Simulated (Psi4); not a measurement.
# OMP2/def2-TZVPPD (density fitting for correlation) run of KOH (SMILES [OH][K])

Aim: the vertical electron affinity of KOH at OMP2/def2-TZVPPD (density fitting for correlation), from 2 runs. 

The results are computed with Psi4 1.11.

**1. The molecule**

The species is KOH (3 atoms), meant as a singlet with charge 0. SMILES: `[OH][K]`. The coordinates come from a PBE0-D4/def2-TZVP relaxation.

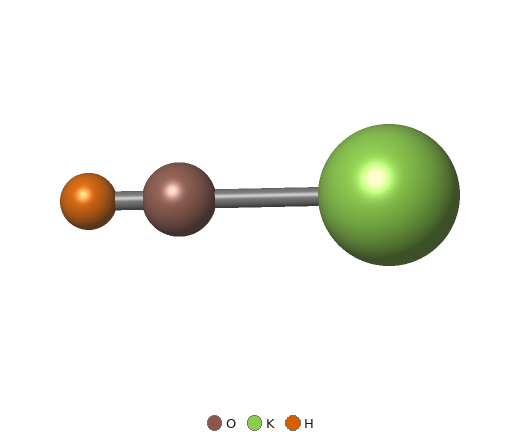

The structure, seen from a chosen angle (oxygen brown, potassium green, hydrogen orange).

**2. A single-point energy at OMP2/def2-TZVPPD (density fitting for correlation)**

input.dat

```
memory 1600 MB

molecule m {
  0 1
  O     -0.368800     0.046800    -0.196900
  K      1.559600    -0.315600     0.819400
  H     -1.201800     0.204000    -0.635700
  symmetry c1
}

set basis def2-TZVPPD
set puream true
set e_convergence 1e-09
set d_convergence 1e-08
set scf_type pk
set num_frozen_docc 6

result, w = energy('omp2', return_wfn=True)
```

Run with:

```console
$ psi4 -i input.dat -o output.dat -n 1
```

output.dat:

```text
[...]
  Running in c1 symmetry.
[...]
  Nuclear repulsion =   44.012772891835006
[...]
  Multiplicity = 1
[...]
  Nalpha       = 14
  Nbeta        = 14
[...]
    Number of basis functions: 93
[...]
   @RHF iter   1:  -674.44491852359397   -6.69253e-01   7.47853e-03 ADIIS/DIIS
[...]
   @RHF iter  11:  -674.64136470681262   -1.47793e-12   2.96073e-09 DIIS
[...]
    Orbital Energies [Eh]
    ---------------------
    Doubly Occupied:
       1A   -133.490259     2A    -20.380319     3A    -14.445790
       4A    -11.475759     5A    -11.475759     6A    -11.475384
       7A     -1.706356     8A     -1.124005     9A     -0.916966
      10A     -0.916966    11A     -0.907176    12A     -0.473925
      13A     -0.325195    14A     -0.325195
[...]
  @RHF Final Energy:  -674.64136470681262
   => Energetics <=
    Nuclear Repulsion Energy =             44.0127728918350059
    One-Electron Energy =               -1018.4301690247477836
    Two-Electron Energy =                 299.7760314261001895
    Total Energy =                       -674.6413647068126238
[...]
 Multipole Moments:
 ------------------------------------------------------------------------------------
     Multipole            Electronic (a.u.)      Nuclear  (a.u.)        Total (a.u.)
 ------------------------------------------------------------------------------------
 L = 1.  Multiply by 2.5417464519 to convert [e a0] to [Debye]
 Dipole X            :          5.8432297           -2.9121378            2.9310919
 Dipole Y            :         -1.0075509            0.5026513           -0.5048996
 Dipole Z            :          0.0000000           -0.0000000            0.0000000
 Magnitude           :                                                    2.9742602
[...]
	Warning: cc_lambda option is changed to TRUE
	For this residual convergence, default PCG convergence is:     1.00e-07
[...]
	DF-MP2 Total Energy (a.u.)         :  -675.07457876475053
[...]
	DF-MP2 Total Energy (a.u.)         :  -675.08072493822897
[...]
	DF-OMP2 Total Energy (a.u.)        :  -675.08072493821498
[...]
```

Wall time 12 s (1 thread of Intel Xeon Platinum 8375C at 2.90GHz (Ice Lake), shared host); peak memory 0.36 GiB.

**3. The doublet anion, same level**

hko.xyz

```xyz
3
HKO
O     -0.368800     0.046800    -0.196900
K      1.559600    -0.315600     0.819400
H     -1.201800     0.204000    -0.635700
```

job.py

```python
import psi4

psi4.set_memory(1600000000)
psi4.set_num_threads(1)
psi4.set_output_file('hko.out', False)

with open('hko.xyz') as f:
    atoms = ''.join(f.readlines()[2:])
geom = psi4.geometry('-1 2\n' + atoms + 'symmetry c1\nno_reorient\nno_com')

psi4.set_options({
    'basis': 'def2-TZVPPD',
    'reference': 'uhf',
    'puream': True,
    'e_convergence': 1e-09,
    'd_convergence': 1e-08,
    'scf_type': 'pk',
    'num_frozen_docc': 6,
    'maxiter': 200,
})

energy_value = psi4.energy("omp2")
print(f'total energy {energy_value:.8f} hartree = {energy_value * 27.211386:.5f} eV')
for k, v in sorted(psi4.core.scalar_variables().items()):
    print(f'{k:45s} {v:18.10f}')
```

Run with:

```console
$ python job.py
```

hko.out:

```text
[...]
  Running in c1 symmetry.
[...]
  Nuclear repulsion =   44.012772891835013
[...]
  Multiplicity = 2
[...]
  Nalpha       = 15
  Nbeta        = 14
[...]
    Number of basis functions: 93
[...]
   @UHF iter   1:  -674.38820553918299   -6.13163e-01   7.75885e-03 DIIS/ADIIS
[...]
   @UHF iter  15:  -674.64426856104990   -3.63798e-12   3.63770e-09 DIIS
[...]
   @S^2 Observed:                7.500408380E-01
[...]
    Orbital Energies [Eh]
    ---------------------
    Alpha Occupied:
       1A   -133.340312     2A    -20.275701     3A    -14.296812
       4A    -11.326516     5A    -11.326516     6A    -11.326259
       7A     -1.559826     8A     -1.018291     9A     -0.769834
      10A     -0.769834    11A     -0.763001    12A     -0.366033
      13A     -0.219748    14A     -0.219748    15A     -0.004108
    Alpha Virtual:
      16A      0.113739    17A      0.113739    18A      0.119751
      19A      0.198050    20A      0.232675    21A      0.236448
      22A      0.236448    23A      0.237420    24A      0.269104
      25A      0.269104    26A      0.290017    27A      0.290017
[...]
  @UHF Final Energy:  -674.64426856104990
   => Energetics <=
    Nuclear Repulsion Energy =             44.0127728918350130
    One-Electron Energy =               -1022.1575807774481746
    Two-Electron Energy =                 303.5005393245633059
    Total Energy =                       -674.6442685610498984
  UHF NO Occupations:
  HONO-2 :   13  A 1.9999940
  HONO-1 :   14  A 1.9999940
[...]
 Multipole Moments:
 ------------------------------------------------------------------------------------
     Multipole            Electronic (a.u.)      Nuclear  (a.u.)        Total (a.u.)
 ------------------------------------------------------------------------------------
 L = 1.  Multiply by 2.5417464519 to convert [e a0] to [Debye]
 Dipole X            :        -51.9907271           48.1505996           -3.8401275
 Dipole Y            :         11.0029960          -10.2385361            0.7644598
 Dipole Z            :        -27.2613339           25.2423947           -2.0189392
 Magnitude           :                                                    4.4053483
[...]
	Warning: cc_lambda option is changed to TRUE
	For this residual convergence, default PCG convergence is:     1.00e-07
[...]
	DF-SCS-MP2 Total Energy (a.u.)     :  -675.06673128728846
	DF-SOS-MP2 Total Energy (a.u.)     :  -675.05959800536175
[...]
	DF-SCS-OMP2 Total Energy (a.u.)    :  -675.07244262153711
	DF-SOS-OMP2 Total Energy (a.u.)    :  -675.03182613632703
	DF-SCS(N)-OMP2 Total Energy (a.u.) :  -674.85198915931176
[...]
	DF-OMP2 Total Energy (a.u.)        :  -675.08796025548509
[...]
```

It took 40 s on 1 thread of Intel Xeon Platinum 8375C at 2.90GHz (Ice Lake), shared host; peak memory 0.36 GiB.

**4. Outcome**

At OMP2/def2-TZVPPD (density fitting for correlation), 6 core orbitals frozen:

| quantity | value |
| --- | --- |
| singlet KOH: total energy | -675.08072 Eh |
| singlet KOH: HOMO energy (Hartree–Fock orbitals) | -8.85 eV |
| singlet KOH: LUMO energy (Hartree–Fock orbitals) | -0.05 eV |
| singlet KOH: HOMO–LUMO gap (Hartree–Fock orbitals) | 8.80 eV |
| singlet KOH: correlation energy (6 core orbitals frozen) | -439.4 mEh |
| doublet anion: total energy | -675.08796 Eh |
| doublet anion: HOMO energy (Hartree–Fock orbitals) (highest over α and β) | -0.11 eV |
| doublet anion: LUMO energy (Hartree–Fock orbitals) (lowest over α and β) | 3.10 eV |
| doublet anion: correlation energy (6 core orbitals frozen) | -443.7 mEh |
| doublet anion: ⟨S²⟩ of the reference determinant | 0.750 |
| vertical electron affinity (to the doublet anion) | 0.197 eV |

What this shows: At fixed nuclei the extra electron is bound by 0.20 eV (4.5 kcal/mol).
